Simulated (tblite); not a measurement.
# Frequency calculation, with input and output: GeNH$_{4}$S

The run: frequency calculation of GeNH$_{4}$S, multiplicity 2, SMILES [NH2][GeH2][S]. Method and program: GFN1-xTB, U-SCC (tblite 0.8.0).

The geometry was optimised with GFN1-xTB.

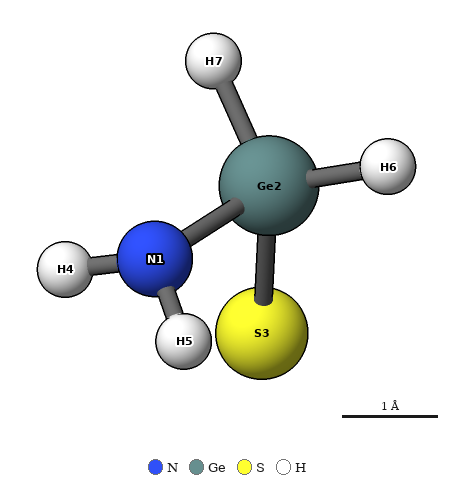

Fig. 1: The structure as given in the input (ball-and-stick view, seen at an oblique angle; atoms are numbered from 1 in the order of the input). Sticks mark near contacts. Bond lengths as drawn: Ge–H 1.48 Å, Ge–N 1.88 Å, Ge–S 2.12 Å and H–N 1.01 Å.

**Input (script.py)**
```python
import json
import numpy as np
from tblite.interface import Calculator
from tblite.interface import symbols_to_numbers
from ase.data import atomic_masses

symbols = list(map(str, np.loadtxt("molecule.xyz", skiprows=2, usecols=0, dtype=str, ndmin=1)))
numbers = np.array(symbols_to_numbers(symbols))
positions = np.loadtxt("molecule.xyz", skiprows=2, usecols=(1, 2, 3), ndmin=2) / 0.529177210903

tb = Calculator("GFN1-xTB", numbers, positions, charge=0, uhf=1)
tb.set("verbosity", 0)
tb.set("accuracy", 0.01)
tb.add("spin-polarization", 1.0)
res = tb.singlepoint()
h = 0.005  # bohr
n = positions.size
H, D = np.zeros((n, n)), np.zeros((n, 3))
for a in range(n):
    g, d = [], []
    for sign in (1, -1):
        x = positions.ravel().copy()
        x[a] += sign * h
        tb.update(x.reshape(-1, 3))
        y = tb.singlepoint()
        g.append(y.get('gradient').ravel())
        d.append(y.get('dipole'))
    H[a], D[a] = (g[0] - g[1]) / (2 * h), (d[0] - d[1]) / (2 * h)
mass = np.repeat(atomic_masses[numbers], 3)
H = (H + H.T) / 2 / np.sqrt(np.outer(mass, mass))
# project out translations and rotations
com = positions - atomic_masses[numbers] @ positions / atomic_masses[numbers].sum()
T = [np.tile(v, len(numbers)) for v in np.eye(3)] + [np.cross(com, v).ravel() for v in np.eye(3)]
U, sv, _ = np.linalg.svd((np.array(T) * np.sqrt(mass)).T)
Q = U[:, (sv > 1e-3 * sv.max()).sum():]
w, V = np.linalg.eigh(Q.T @ H @ Q)
freq = np.sign(w) * np.sqrt(np.abs(w)) * 5140.487
inten = (((Q @ V).T / np.sqrt(mass)) @ D) ** 2
inten = inten.sum(axis=1) * 974.88
print(f"E = {res.get('energy'):.8f} Eh, max gradient {np.abs(res.get('gradient')).max():.2e} Eh/bohr")
print("mode   frequency/cm^-1   IR/(km/mol)")
for i, (v, s) in enumerate(zip(freq, inten), 1):
    print(f"{i:4d} {v:14.2f} {s:14.3f}")
zpe = freq[freq > 0].sum() / 2 / 219474.63
print(f"imaginary modes: {(freq < -10).sum()}, zero-point energy {zpe:.6f} Eh = {zpe * 27.211386:.4f} eV")
out = {k: np.asarray(res.get(k)).tolist() for k in ("energy", "gradient", "charges", "dipole", "orbital-energies", "orbital-occupations")}
out.update(symbols=symbols, positions=(positions * 0.529177210903).tolist(), frequencies=freq.tolist(), intensities=inten.tolist(), zpe=zpe)
json.dump(out, open("results.json", "w"))
```

**File molecule.xyz**
```
7

N     -0.870408     0.368712    -0.591793
Ge     0.625093     0.064971     0.505105
S      0.787457    -2.010568     0.131330
H     -0.721135     0.205640    -1.575074
H     -1.713990    -0.103028    -0.306262
H      0.215165     0.512663     1.852412
H      1.677808     0.961611    -0.015709
```

Run on 1 thread of Intel Xeon @ 2.70GHz, 189 GiB of memory available, shared host.

Launch command:
```bash
python script.py
```

**Log**
```
E = -10.72774135 Eh, max gradient 2.93e-05 Eh/bohr
mode   frequency/cm^-1   IR/(km/mol)
   1         160.72          9.379
   2         200.90         62.526
   3         475.16         12.662
   4         477.29         56.881
   5         526.14         48.556
   6         585.17        336.700
   7         591.98         18.957
   8         714.68        190.570
   9         746.52        100.568
  10         866.43        166.955
  11        1462.89         75.806
  12        2227.03        474.388
  13        2260.16        193.157
  14        3462.47          1.637
  15        3531.22          1.008
imaginary modes: 0, zero-point energy 0.041665 Eh = 1.1338 eV
```

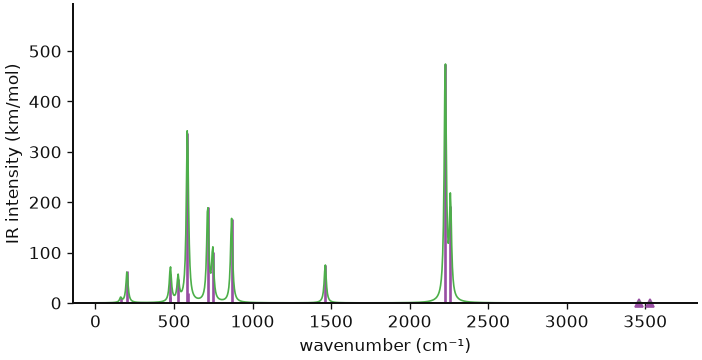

Fig. 2: Harmonic infrared spectrum, unscaled: sticks (degenerate modes added up, dark ones marked on the axis) with a Lorentzian envelope of 16 cm⁻¹ full width, scaled to the tallest stick. 15 modes from 161 to 3531 cm⁻¹, none imaginary. The strongest line is at 2227 cm⁻¹ (474 km/mol). All modes, in cm⁻¹ (km/mol): 161 (9.4), 201 (63), 475 (12.7), 477 (57), 526 (49), 585 (337), 592 (19.0), 715 (191), 747 (101), 866 (167), 1463 (76), 2227 (474), 2260 (193), 3462 (1.6), 3531 (1.0).

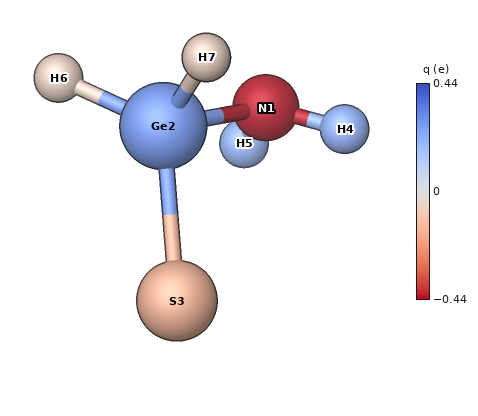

Fig. 3: Mulliken charges, as the colour of each atom (ball-and-stick view, seen at a tilt; atoms are numbered from 1 in the order of the input). By element: N −0.42, Ge +0.25, S −0.14 and H −0.05 to +0.21 e.

**Results in brief**

| quantity | value |
| --- | --- |
| outcome | converged |
| total energy | −10.727741 hartree |
| basis functions | 30 |
| largest force | 0.002 eV/Å |
| zero-point energy | 0.041665 hartree |
| dipole moment | 2.74 D |
| wavenumbers, lowest and highest | 161 and 3531 cm⁻¹ |
| wall time | 0.87 s |
| peak memory | 0.067 GiB |
